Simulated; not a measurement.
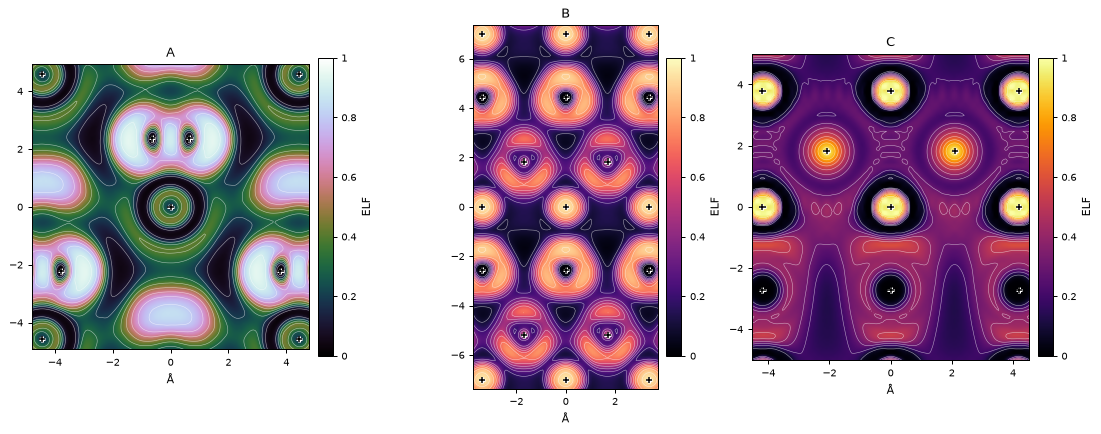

The electron localisation function of 3 systems, each on a plane through atoms (crosses mark nuclei in the plane).

Level of theory: DFT PBE, scalar-relativistic, plane waves, PAW.

System 1: Li₃Cd₂Pb₂, the (100) plane of the conventional cell. Space group P4mm; a generated structure, not necessarily the stable one; computed without spin polarisation.

```
CELL_PARAMETERS angstrom
4.18823 0.00000 0.00000
0.00000 4.18823 0.00000
0.00000 0.00000 9.31916
ATOMIC_POSITIONS crystal
Li 0.00000 0.00000 0.51152
Li 0.50000 0.50000 0.41189
Li 0.00000 0.00000 0.91836
Cd 0.00000 0.50000 0.70625
Cd 0.50000 0.00000 0.70625
Pb 0.00000 0.00000 0.21854
Pb 0.50000 0.50000 0.02581
```

System 2: Ca₂Mg₃C₂, the (100) plane of the conventional cell. Space group Fmm2; a generated structure, not necessarily the stable one.

```xyz
28
Lattice="-8.3648 0.0000 0.0000 0.0000 8.8961 0.0000 0.0000 0.0000 -9.1592" Properties=species:S:1:pos:R:3 pbc="T T T"
Ca   -2.0912    2.2240   -5.9273
Ca   -6.2736    6.6721   -5.9273
Ca   -6.2736    2.2240   -1.3477
Ca   -2.0912    6.6721   -1.3477
Ca   -6.2736    2.2240   -5.9273
Ca   -2.0912    6.6721   -5.9273
Ca   -2.0912    2.2240   -1.3477
Ca   -6.2736    6.6721   -1.3477
Mg    0.0000    0.0000   -8.4158
Mg   -4.1824    4.4481   -8.4158
Mg   -4.1824    0.0000   -3.8362
Mg    0.0000    4.4481   -3.8362
Mg   -5.5212    0.0000   -8.1832
Mg   -1.3388    4.4481   -8.1832
Mg   -1.3388    0.0000   -3.6036
Mg   -5.5212    4.4481   -3.6036
Mg   -2.8436    0.0000   -8.1832
Mg   -7.0260    4.4481   -8.1832
Mg   -7.0260    0.0000   -3.6036
Mg   -2.8436    4.4481   -3.6036
C     0.0000    3.7971   -6.2006
C    -4.1824    8.2452   -6.2006
C    -4.1824    3.7971   -1.6210
C     0.0000    8.2452   -1.6210
C    -4.1824    0.6509   -6.2006
C     0.0000    5.0990   -6.2006
C     0.0000    0.6509   -1.6210
C    -4.1824    5.0990   -1.6210
```

System 3: CrSiS, the (100) plane of the conventional cell. Space group P4/nmm; a cell that goes back to a database of computed crystals (as listed there, or changed since), not necessarily the ambient phase; a generated structure, not necessarily the stable one; changed on purpose from its base cell (volume × 0.97, shape and atoms relaxed); computed pressure about 4 GPa in this cell; spin-polarised.

```
CELL_PARAMETERS angstrom
3.39048 0.00000 0.00000
0.00000 3.39048 0.00000
0.00000 0.00000 14.02701
ATOMIC_POSITIONS crystal
Cr 0.50000 0.00000 0.11945
Cr 0.00000 0.50000 0.88055
Si 0.00000 0.00000 0.75000
Si 0.50000 0.50000 0.75000
S 0.50000 0.00000 0.93697
S 0.00000 0.50000 0.06303
Cr 0.50000 0.00000 0.61945
Cr 0.00000 0.50000 0.38055
Si 0.00000 0.00000 0.25000
Si 0.50000 0.50000 0.25000
S 0.50000 0.00000 0.43697
S 0.00000 0.50000 0.56303
```

### Match each panel to its system.

Panel A is system 2, Ca₂Mg₃C₂: the plane holds Mg and C. C–C (1.30 Å): the ELF peaks at about 0.90 between the atoms. Panel B is system 3, CrSiS: the plane holds Cr, Si and S. Cr–Si (2.50 Å): the ELF peaks at about 0.80 in the valence shell of Si, 0.9 Å from its nucleus, and is about 0.55 at the midpoint. Panel C is system 1, Li₃Cd₂Pb₂: the plane holds Li, Cd and Pb. Li–Pb (2.73 Å): the ELF reaches about 0.60 near the midpoint.

Wall-clock times: PBE cell relaxation (7 atoms), 2.3 min on one thread of Arm Neoverse V2; PBE single point (7 atoms), 3.8 min on one thread of Arm Neoverse V1; PBE fixed-volume relaxation (12 atoms), 4 min on one thread of Arm Neoverse V1. Launch command: `dft run input.yaml --threads 1 --pin off --max-ram 2560MiB --backend cpu --events-out ev --progress --plain --runs-dir out`. Each time covers all that its run computed. The hosts were shared, so the times are rough. The program was a development build.
